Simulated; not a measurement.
Molecular dynamics, with input and output: CH3NSi (part 1 of 3)

The run: molecular dynamics of CH3NSi. Method and program: RKS PBE0-D4/STO-3G.

It belongs to a series of runs on one base structure; here: dynamics from the highest image of the converged band. Figures and captions count atoms from 1; the log counts them from 0 in places.

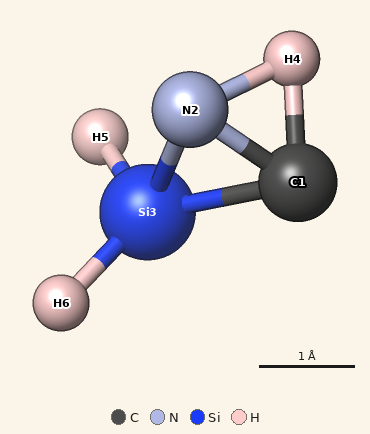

Fig. 1: The input geometry (ball-and-stick view, seen at a tilt; atoms are numbered from 1 in the order of the input). Bond lengths as drawn: C–H 1.30 Å, C–N 1.44 Å, C–Si 1.90 Å, H–N 1.29 Å, H–Si 1.44 Å and N–Si 1.85 Å.

The input:
```yaml
crystal:
  periodic: [false, false, false]
  atoms:
    - { symbol: C, position_ang: [-1.075588, -0.806416, 0.015306] }
    - { symbol: "N", position_ang: [0.279063, -1.021742, 0.444944] }
    - { symbol: Si, position_ang: [0.012457, 0.749051, -0.032885] }
    - { symbol: H, position_ang: [-0.229401, -1.577532, -0.604307] }
    - { symbol: H, position_ang: [0.922747, 1.136803, -1.082717] }
    - { symbol: H, position_ang: [0.132823, 1.455738, 1.213359] }
basis:
  gaussian: { orbitals: STO-3G }
hamiltonian:
  xc: pbe0
  dispersion: d4
md:
  timestep: 0.5
  n_steps: 200
  ensemble: nve
  temperature: 300.0
  initial_velocities: maxwell_boltzmann
  seed: 6462
```

Machine: 1 thread of Arm Neoverse V2, 24 GiB of memory available, shared host.

Launch command:
```bash
dft run input.yaml --threads 1 --pin off --max-ram 2048MiB --backend cpu --events-out ev --progress --plain --runs-dir out
```

What the program printed:
```
Engine: dft, aarch64-unknown-linux-gnu
Functional definition: PBE0
  parameter a = 0.25
  parameter kappa = 0.804
  parameter beta = 0.06672455060314922
  exchange = (1 - a)*pbe_x(kappa = kappa, mu = beta*pi^2/3) + a*exact_x
  correlation = pbe_c(beta = beta)
306 factors; integrals over basis functions are off by at most 1.2e-5 eV
mean field evaluation 1: about -10316.0426 eV, gradient 1.8e1 eV
mean field evaluation 2: about -10315.0407 eV, gradient 2.6e1 eV
mean field evaluation 4: about -10317.3599 eV, gradient 2.3e0 eV
mean field evaluation 8: about -10317.3550 eV, gradient 4.2e-2 eV
mean field -10317.35502311 eV, -379.1558037448 hartree, gradient 2.0e-5 eV, S^2 0.000000; 0 other end points of the search recorded, 0 dependent functions left out
the calculation of the forces begins
reference -10317.35503454 eV, -379.1558041650 hartree; 15, 15 occupied and 7, 7 virtual orbitals, 306 factors
md step     0: t =     0.00 fs  T =   300.0 K  F+E_penalty+E_count = -10317.43337560 eV  E_kin = 0.155112 eV  conserved = -10317.27826360 eV  (24 SCF iters)
these checks for a lower state are left out or cut short: starts, cluster_reference, orbital_swaps, neighbouring_geometries, increment
306 factors; integrals over basis functions are off by at most 1.3e-5 eV
mean field evaluation 16: about -10317.3739 eV, gradient 6.3e-1 eV
mean field -10317.35286728 eV, -379.1557245196 hartree, gradient 2.0e-5 eV, S^2 0.000000; 0 other end points of the search recorded, 0 dependent functions left out
the calculation of the forces begins
reference -10317.35287873 eV, -379.1557249404 hartree; 15, 15 occupied and 7, 7 virtual orbitals, 306 factors
md step     1: t =     0.50 fs  T =   296.2 K  F+E_penalty+E_count = -10317.43130114 eV  E_kin = 0.153124 eV  conserved = -10317.27817741 eV  (30 SCF iters)
[... from here on the SCF iterations and repeated set-up lines of each step are left out, up to the last step ...]
md step     2: t =     1.00 fs  T =   287.9 K  F+E_penalty+E_count = -10317.42683516 eV  E_kin = 0.148831 eV  conserved = -10317.27800418 eV  (30 SCF iters)
md step     3: t =     1.50 fs  T =   280.1 K  F+E_penalty+E_count = -10317.42260726 eV  E_kin = 0.144827 eV  conserved = -10317.27778007 eV  (30 SCF iters)
md step     4: t =     2.00 fs  T =   279.6 K  F+E_penalty+E_count = -10317.42210419 eV  E_kin = 0.144567 eV  conserved = -10317.27753765 eV  (30 SCF iters)
md step     5: t =     2.50 fs  T =   293.7 K  F+E_penalty+E_count = -10317.42915140 eV  E_kin = 0.151851 eV  conserved = -10317.27730049 eV  (29 SCF iters)
md step     6: t =     3.00 fs  T =   329.7 K  F+E_penalty+E_count = -10317.44753410 eV  E_kin = 0.170452 eV  conserved = -10317.27708181 eV  (29 SCF iters)
md step     7: t =     3.50 fs  T =   394.4 K  F+E_penalty+E_count = -10317.48078451 eV  E_kin = 0.203898 eV  conserved = -10317.27688653 eV  (29 SCF iters)
md step     8: t =     4.00 fs  T =   494.0 K  F+E_penalty+E_count = -10317.53211449 eV  E_kin = 0.255399 eV  conserved = -10317.27671501 eV  (29 SCF iters)
md step     9: t =     4.50 fs  T =   634.1 K  F+E_penalty+E_count = -10317.60444034 eV  E_kin = 0.327872 eV  conserved = -10317.27656871 eV  (29 SCF iters, 3 dispersion substeps)
md step    10: t =     5.00 fs  T =   820.0 K  F+E_penalty+E_count = -10317.70042306 eV  E_kin = 0.423966 eV  conserved = -10317.27645740 eV  (29 SCF iters, 3 dispersion substeps)
md step    11: t =     5.50 fs  T =  1056.1 K  F+E_penalty+E_count = -10317.82242239 eV  E_kin = 0.546021 eV  conserved = -10317.27640107 eV  (29 SCF iters, 3 dispersion substeps)
md step    12: t =     6.00 fs  T =  1345.9 K  F+E_penalty+E_count = -10317.97229675 eV  E_kin = 0.695867 eV  conserved = -10317.27642965 eV  (29 SCF iters, 3 dispersion substeps)
md step    13: t =     6.50 fs  T =  1691.3 K  F+E_penalty+E_count = -10318.15103660 eV  E_kin = 0.874459 eV  conserved = -10317.27657726 eV  (29 SCF iters, 3 dispersion substeps)
md step    14: t =     7.00 fs  T =  2091.5 K  F+E_penalty+E_count = -10318.35828067 eV  E_kin = 1.081404 eV  conserved = -10317.27687620 eV  (28 SCF iters, 3 dispersion substeps)
md step    15: t =     7.50 fs  T =  2542.2 K  F+E_penalty+E_count = -10318.59176808 eV  E_kin = 1.314404 eV  conserved = -10317.27736399 eV  (29 SCF iters, 3 dispersion substeps)
md step    16: t =     8.00 fs  T =  3033.8 K  F+E_penalty+E_count = -10318.84668541 eV  E_kin = 1.568592 eV  conserved = -10317.27809347 eV  (24 SCF iters, 3 dispersion substeps)
md step    17: t =     8.50 fs  T =  3550.5 K  F+E_penalty+E_count = -10319.11487480 eV  E_kin = 1.835758 eV  conserved = -10317.27911720 eV  (28 SCF iters, 3 dispersion substeps)
md step    18: t =     9.00 fs  T =  4068.9 K  F+E_penalty+E_count = -10319.38420727 eV  E_kin = 2.103781 eV  conserved = -10317.28042627 eV  (27 SCF iters, 3 dispersion substeps)
md step    19: t =     9.50 fs  T =  4558.7 K  F+E_penalty+E_count = -10319.63893109 eV  E_kin = 2.357049 eV  conserved = -10317.28188214 eV  (27 SCF iters, 3 dispersion substeps)
md step    20: t =    10.00 fs  T =  4987.1 K  F+E_penalty+E_count = -10319.86175887 eV  E_kin = 2.578533 eV  conserved = -10317.28322578 eV  (27 SCF iters, 3 dispersion substeps)
md step    21: t =    10.50 fs  T =  5325.0 K  F+E_penalty+E_count = -10320.03740934 eV  E_kin = 2.753220 eV  conserved = -10317.28418950 eV  (26 SCF iters, 3 dispersion substeps)
md step    22: t =    11.00 fs  T =  5553.7 K  F+E_penalty+E_count = -10320.15611636 eV  E_kin = 2.871500 eV  conserved = -10317.28461658 eV  (26 SCF iters, 3 dispersion substeps)
md step    23: t =    11.50 fs  T =  5668.9 K  F+E_penalty+E_count = -10320.21557595 eV  E_kin = 2.931072 eV  conserved = -10317.28450403 eV  (26 SCF iters, 3 dispersion substeps)
md step    24: t =    12.00 fs  T =  5680.1 K  F+E_penalty+E_count = -10320.22081129 eV  E_kin = 2.936845 eV  conserved = -10317.28396618 eV  (26 SCF iters, 3 dispersion substeps)
md step    25: t =    12.50 fs  T =  5607.5 K  F+E_penalty+E_count = -10320.18249118 eV  E_kin = 2.899326 eV  conserved = -10317.28316498 eV  (26 SCF iters, 3 dispersion substeps)
md step    26: t =    13.00 fs  T =  5478.1 K  F+E_penalty+E_count = -10320.11462784 eV  E_kin = 2.832372 eV  conserved = -10317.28225596 eV  (26 SCF iters, 3 dispersion substeps)
md step    27: t =    13.50 fs  T =  5320.6 K  F+E_penalty+E_count = -10320.03235246 eV  E_kin = 2.750986 eV  conserved = -10317.28136694 eV  (27 SCF iters, 3 dispersion substeps)
md step    28: t =    14.00 fs  T =  5163.0 K  F+E_penalty+E_count = -10319.95008475 eV  E_kin = 2.669495 eV  conserved = -10317.28058997 eV  (26 SCF iters, 3 dispersion substeps)
md step    29: t =    14.50 fs  T =  5029.0 K  F+E_penalty+E_count = -10319.88020529 eV  E_kin = 2.600217 eV  conserved = -10317.27998789 eV  (26 SCF iters, 3 dispersion substeps)
md step    30: t =    15.00 fs  T =  4936.9 K  F+E_penalty+E_count = -10319.83218119 eV  E_kin = 2.552577 eV  conserved = -10317.27960371 eV  (27 SCF iters, 3 dispersion substeps)
md step    31: t =    15.50 fs  T =  4898.1 K  F+E_penalty+E_count = -10319.81197921 eV  E_kin = 2.532511 eV  conserved = -10317.27946829 eV  (26 SCF iters, 3 dispersion substeps)
md step    32: t =    16.00 fs  T =  4916.5 K  F+E_penalty+E_count = -10319.82162973 eV  E_kin = 2.542029 eV  conserved = -10317.27960102 eV  (26 SCF iters, 3 dispersion substeps)
md step    33: t =    16.50 fs  T =  4987.8 K  F+E_penalty+E_count = -10319.85891514 eV  E_kin = 2.578906 eV  conserved = -10317.28000873 eV  (26 SCF iters, 3 dispersion substeps)
md step    34: t =    17.00 fs  T =  5099.2 K  F+E_penalty+E_count = -10319.91716924 eV  E_kin = 2.636486 eV  conserved = -10317.28068328 eV  (27 SCF iters, 3 dispersion substeps)
md step    35: t =    17.50 fs  T =  5229.2 K  F+E_penalty+E_count = -10319.98529844 eV  E_kin = 2.703714 eV  conserved = -10317.28158440 eV  (24 SCF iters, 3 dispersion substeps)
md step    36: t =    18.00 fs  T =  5349.0 K  F+E_penalty+E_count = -10320.04827998 eV  E_kin = 2.765650 eV  conserved = -10317.28262951 eV  (27 SCF iters, 3 dispersion substeps)
md step    37: t =    18.50 fs  T =  5424.6 K  F+E_penalty+E_count = -10320.08841014 eV  E_kin = 2.804751 eV  conserved = -10317.28365960 eV  (28 SCF iters, 3 dispersion substeps)
md step    38: t =    19.00 fs  T =  5421.6 K  F+E_penalty+E_count = -10320.08762176 eV  E_kin = 2.803195 eV  conserved = -10317.28442634 eV  (27 SCF iters, 3 dispersion substeps)
md step    39: t =    19.50 fs  T =  5311.9 K  F+E_penalty+E_count = -10320.03110196 eV  E_kin = 2.746483 eV  conserved = -10317.28461916 eV  (26 SCF iters, 3 dispersion substeps)
md step    40: t =    20.00 fs  T =  5082.6 K  F+E_penalty+E_count = -10319.91186167 eV  E_kin = 2.627885 eV  conserved = -10317.28397693 eV  (27 SCF iters, 3 dispersion substeps)
md step    41: t =    20.50 fs  T =  4742.6 K  F+E_penalty+E_count = -10319.73463138 eV  E_kin = 2.452124 eV  conserved = -10317.28250703 eV  (27 SCF iters, 3 dispersion substeps)
md step    42: t =    21.00 fs  T =  4323.7 K  F+E_penalty+E_count = -10319.51616351 eV  E_kin = 2.235538 eV  conserved = -10317.28062541 eV  (28 SCF iters, 3 dispersion substeps)
md step    43: t =    21.50 fs  T =  3869.9 K  F+E_penalty+E_count = -10319.27992269 eV  E_kin = 2.000906 eV  conserved = -10317.27901629 eV  (28 SCF iters, 3 dispersion substeps)
md step    44: t =    22.00 fs  T =  3421.1 K  F+E_penalty+E_count = -10319.04701539 eV  E_kin = 1.768847 eV  conserved = -10317.27816869 eV  (28 SCF iters, 3 dispersion substeps)
md step    45: t =    22.50 fs  T =  3000.2 K  F+E_penalty+E_count = -10318.82925841 eV  E_kin = 1.551204 eV  conserved = -10317.27805397 eV  (29 SCF iters, 3 dispersion substeps)
md step    46: t =    23.00 fs  T =  2612.2 K  F+E_penalty+E_count = -10318.62887128 eV  E_kin = 1.350608 eV  conserved = -10317.27826332 eV  (29 SCF iters, 3 dispersion substeps)
md step    47: t =    23.50 fs  T =  2253.2 K  F+E_penalty+E_count = -10318.44340403 eV  E_kin = 1.164998 eV  conserved = -10317.27840574 eV  (28 SCF iters, 3 dispersion substeps)
md step    48: t =    24.00 fs  T =  1919.8 K  F+E_penalty+E_count = -10318.27094031 eV  E_kin = 0.992613 eV  conserved = -10317.27832724 eV  (28 SCF iters, 3 dispersion substeps)
md step    49: t =    24.50 fs  T =  1613.7 K  F+E_penalty+E_count = -10318.11242391 eV  E_kin = 0.834353 eV  conserved = -10317.27807117 eV  (28 SCF iters, 3 dispersion substeps)
md step    50: t =    25.00 fs  T =  1341.4 K  F+E_penalty+E_count = -10317.97131209 eV  E_kin = 0.693566 eV  conserved = -10317.27774575 eV  (28 SCF iters, 3 dispersion substeps)
md step    51: t =    25.50 fs  T =  1111.6 K  F+E_penalty+E_count = -10317.85217744 eV  E_kin = 0.574737 eV  conserved = -10317.27744073 eV  (28 SCF iters, 3 dispersion substeps)
md step    52: t =    26.00 fs  T =   932.7 K  F+E_penalty+E_count = -10317.75943673 eV  E_kin = 0.482232 eV  conserved = -10317.27720460 eV  (29 SCF iters, 3 dispersion substeps)
md step    53: t =    26.50 fs  T =   811.4 K  F+E_penalty+E_count = -10317.69659193 eV  E_kin = 0.419538 eV  conserved = -10317.27705358 eV  (26 SCF iters, 3 dispersion substeps)
md step    54: t =    27.00 fs  T =   752.2 K  F+E_penalty+E_count = -10317.66591600 eV  E_kin = 0.388931 eV  conserved = -10317.27698518 eV  (30 SCF iters, 3 dispersion substeps)
md step    55: t =    27.50 fs  T =   757.1 K  F+E_penalty+E_count = -10317.66841971 eV  E_kin = 0.391433 eV  conserved = -10317.27698693 eV  (29 SCF iters, 3 dispersion substeps)
md step    56: t =    28.00 fs  T =   825.8 K  F+E_penalty+E_count = -10317.70398641 eV  E_kin = 0.426946 eV  conserved = -10317.27704053 eV  (30 SCF iters, 3 dispersion substeps)
md step    57: t =    28.50 fs  T =   956.4 K  F+E_penalty+E_count = -10317.77162684 eV  E_kin = 0.494506 eV  conserved = -10317.27712076 eV  (30 SCF iters, 3 dispersion substeps)
md step    58: t =    29.00 fs  T =  1146.3 K  F+E_penalty+E_count = -10317.86985755 eV  E_kin = 0.592661 eV  conserved = -10317.27719617 eV  (30 SCF iters, 3 dispersion substeps)
md step    59: t =    29.50 fs  T =  1392.5 K  F+E_penalty+E_count = -10317.99720864 eV  E_kin = 0.719982 eV  conserved = -10317.27722686 eV  (29 SCF iters, 3 dispersion substeps)
md step    60: t =    30.00 fs  T =  1693.7 K  F+E_penalty+E_count = -10318.15286148 eV  E_kin = 0.875690 eV  conserved = -10317.27717150 eV  (29 SCF iters, 3 dispersion substeps)
md step    61: t =    30.50 fs  T =  2050.7 K  F+E_penalty+E_count = -10318.33730906 eV  E_kin = 1.060300 eV  conserved = -10317.27700903 eV  (29 SCF iters, 3 dispersion substeps)
md step    62: t =    31.00 fs  T =  2467.7 K  F+E_penalty+E_count = -10318.55267016 eV  E_kin = 1.275874 eV  conserved = -10317.27679634 eV  (29 SCF iters, 3 dispersion substeps)
md step    63: t =    31.50 fs  T =  2949.6 K  F+E_penalty+E_count = -10318.80182756 eV  E_kin = 1.525075 eV  conserved = -10317.27675253 eV  (27 SCF iters, 3 dispersion substeps)
md step    64: t =    32.00 fs  T =  3497.0 K  F+E_penalty+E_count = -10319.08537380 eV  E_kin = 1.808115 eV  conserved = -10317.27725908 eV  (27 SCF iters, 3 dispersion substeps)
md step    65: t =    32.50 fs  T =  4096.2 K  F+E_penalty+E_count = -10319.39658542 eV  E_kin = 2.117914 eV  conserved = -10317.27867102 eV  (27 SCF iters, 3 dispersion substeps)
md step    66: t =    33.00 fs  T =  4712.0 K  F+E_penalty+E_count = -10319.71724099 eV  E_kin = 2.436291 eV  conserved = -10317.28094997 eV  (26 SCF iters, 3 dispersion substeps)
md step    67: t =    33.50 fs  T =  5290.0 K  F+E_penalty+E_count = -10320.01868670 eV  E_kin = 2.735150 eV  conserved = -10317.28353667 eV  (26 SCF iters, 3 dispersion substeps)
md step    68: t =    34.00 fs  T =  5770.7 K  F+E_penalty+E_count = -10320.26937144 eV  E_kin = 2.983694 eV  conserved = -10317.28567733 eV  (26 SCF iters, 3 dispersion substeps)
md step    69: t =    34.50 fs  T =  6107.1 K  F+E_penalty+E_count = -10320.44451204 eV  E_kin = 3.157630 eV  conserved = -10317.28688244 eV  (26 SCF iters, 3 dispersion substeps)
md step    70: t =    35.00 fs  T =  6276.1 K  F+E_penalty+E_count = -10320.53207689 eV  E_kin = 3.244973 eV  conserved = -10317.28710396 eV  (26 SCF iters, 3 dispersion substeps)
md step    71: t =    35.50 fs  T =  6279.0 K  F+E_penalty+E_count = -10320.53304712 eV  E_kin = 3.246473 eV  conserved = -10317.28657389 eV  (26 SCF iters, 3 dispersion substeps)
md step    72: t =    36.00 fs  T =  6135.9 K  F+E_penalty+E_count = -10320.45810964 eV  E_kin = 3.172528 eV  conserved = -10317.28558183 eV  (23 SCF iters, 3 dispersion substeps)
md step    73: t =    36.50 fs  T =  5878.5 K  F+E_penalty+E_count = -10320.32376538 eV  E_kin = 3.039412 eV  conserved = -10317.28435301 eV  (26 SCF iters, 3 dispersion substeps)
md step    74: t =    37.00 fs  T =  5543.7 K  F+E_penalty+E_count = -10320.14934070 eV  E_kin = 2.866300 eV  conserved = -10317.28304076 eV  (26 SCF iters, 3 dispersion substeps)
md step    75: t =    37.50 fs  T =  5170.0 K  F+E_penalty+E_count = -10319.95484582 eV  E_kin = 2.673101 eV  conserved = -10317.28174439 eV  (26 SCF iters, 3 dispersion substeps)
md step    76: t =    38.00 fs  T =  4794.7 K  F+E_penalty+E_count = -10319.75959298 eV  E_kin = 2.479059 eV  conserved = -10317.28053373 eV  (27 SCF iters, 3 dispersion substeps)
md step    77: t =    38.50 fs  T =  4452.3 K  F+E_penalty+E_count = -10319.58152296 eV  E_kin = 2.302029 eV  conserved = -10317.27949437 eV  (27 SCF iters, 3 dispersion substeps)
md step    78: t =    39.00 fs  T =  4172.7 K  F+E_penalty+E_count = -10319.43616589 eV  E_kin = 2.157443 eV  conserved = -10317.27872298 eV  (27 SCF iters, 3 dispersion substeps)
md step    79: t =    39.50 fs  T =  3978.0 K  F+E_penalty+E_count = -10319.33509977 eV  E_kin = 2.056808 eV  conserved = -10317.27829186 eV  (27 SCF iters, 3 dispersion substeps)
md step    80: t =    40.00 fs  T =  3880.8 K  F+E_penalty+E_count = -10319.28476378 eV  E_kin = 2.006523 eV  conserved = -10317.27824045 eV  (27 SCF iters, 3 dispersion substeps)
md step    81: t =    40.50 fs  T =  3882.3 K  F+E_penalty+E_count = -10319.28592272 eV  E_kin = 2.007321 eV  conserved = -10317.27860211 eV  (29 SCF iters, 3 dispersion substeps)
md step    82: t =    41.00 fs  T =  3971.9 K  F+E_penalty+E_count = -10319.33309931 eV  E_kin = 2.053638 eV  conserved = -10317.27946097 eV  (27 SCF iters, 3 dispersion substeps)
md step    83: t =    41.50 fs  T =  4123.3 K  F+E_penalty+E_count = -10319.41286028 eV  E_kin = 2.131934 eV  conserved = -10317.28092652 eV  (27 SCF iters, 3 dispersion substeps)
md step    84: t =    42.00 fs  T =  4291.7 K  F+E_penalty+E_count = -10319.50202542 eV  E_kin = 2.218969 eV  conserved = -10317.28305636 eV  (29 SCF iters, 3 dispersion substeps)
md step    85: t =    42.50 fs  T =  4412.6 K  F+E_penalty+E_count = -10319.56723784 eV  E_kin = 2.281512 eV  conserved = -10317.28572598 eV  (28 SCF iters, 3 dispersion substeps)
md step    86: t =    43.00 fs  T =  4407.8 K  F+E_penalty+E_count = -10319.56734210 eV  E_kin = 2.279020 eV  conserved = -10317.28832184 eV  (26 SCF iters, 3 dispersion substeps)
md step    87: t =    43.50 fs  T =  4204.0 K  F+E_penalty+E_count = -10319.46304853 eV  E_kin = 2.173626 eV  conserved = -10317.28942289 eV  (26 SCF iters, 3 dispersion substeps)
md step    88: t =    44.00 fs  T =  3773.4 K  F+E_penalty+E_count = -10319.23809456 eV  E_kin = 1.950978 eV  conserved = -10317.28711672 eV  (27 SCF iters, 3 dispersion substeps)
md step    89: t =    44.50 fs  T =  3181.5 K  F+E_penalty+E_count = -10318.92590091 eV  E_kin = 1.644988 eV  conserved = -10317.28091283 eV  (27 SCF iters, 3 dispersion substeps)
md step    90: t =    45.00 fs  T =  2591.7 K  F+E_penalty+E_count = -10318.61415926 eV  E_kin = 1.340003 eV  conserved = -10317.27415642 eV  (25 SCF iters, 3 dispersion substeps)
md step    91: t =    45.50 fs  T =  2176.4 K  F+E_penalty+E_count = -10318.39732089 eV  E_kin = 1.125272 eV  conserved = -10317.27204917 eV  (29 SCF iters, 3 dispersion substeps)
md step    92: t =    46.00 fs  T =  1993.9 K  F+E_penalty+E_count = -10318.30630119 eV  E_kin = 1.030949 eV  conserved = -10317.27535243 eV  (29 SCF iters, 3 dispersion substeps)
md step    93: t =    46.50 fs  T =  1965.5 K  F+E_penalty+E_count = -10318.29606510 eV  E_kin = 1.016250 eV  conserved = -10317.27981478 eV  (31 SCF iters, 3 dispersion substeps)
md step    94: t =    47.00 fs  T =  1970.4 K  F+E_penalty+E_count = -10318.30081274 eV  E_kin = 1.018785 eV  conserved = -10317.28202788 eV  (31 SCF iters, 3 dispersion substeps)
md step    95: t =    47.50 fs  T =  1937.2 K  F+E_penalty+E_count = -10318.28348824 eV  E_kin = 1.001616 eV  conserved = -10317.28187181 eV  (32 SCF iters, 3 dispersion substeps)
md step    96: t =    48.00 fs  T =  1859.0 K  F+E_penalty+E_count = -10318.24180367 eV  E_kin = 0.961162 eV  conserved = -10317.28064162 eV  (31 SCF iters, 3 dispersion substeps)
md step    97: t =    48.50 fs  T =  1764.3 K  F+E_penalty+E_count = -10318.19153482 eV  E_kin = 0.912195 eV  conserved = -10317.27934004 eV  (31 SCF iters, 3 dispersion substeps)
md step    98: t =    49.00 fs  T =  1688.8 K  F+E_penalty+E_count = -10318.15155123 eV  E_kin = 0.873193 eV  conserved = -10317.27835806 eV  (31 SCF iters, 3 dispersion substeps)
md step    99: t =    49.50 fs  T =  1662.0 K  F+E_penalty+E_count = -10318.13706542 eV  E_kin = 0.859332 eV  conserved = -10317.27773380 eV  (30 SCF iters, 3 dispersion substeps)
md step   100: t =    50.00 fs  T =  1703.7 K  F+E_penalty+E_count = -10318.15829501 eV  E_kin = 0.880896 eV  conserved = -10317.27739868 eV  (30 SCF iters, 3 dispersion substeps)
md step   101: t =    50.50 fs  T =  1825.3 K  F+E_penalty+E_count = -10318.22104957 eV  E_kin = 0.943751 eV  conserved = -10317.27729832 eV  (30 SCF iters, 3 dispersion substeps)
md step   102: t =    51.00 fs  T =  2030.7 K  F+E_penalty+E_count = -10318.32736184 eV  E_kin = 1.049935 eV  conserved = -10317.27742683 eV  (30 SCF iters, 3 dispersion substeps)
```

Run time: the PBE0-D4/STO-3G dynamics run behind this (6 atoms in its input) took 2.4 min (wall time) on one thread of Arm Neoverse V2. The machine was shared, and the program was a development build.
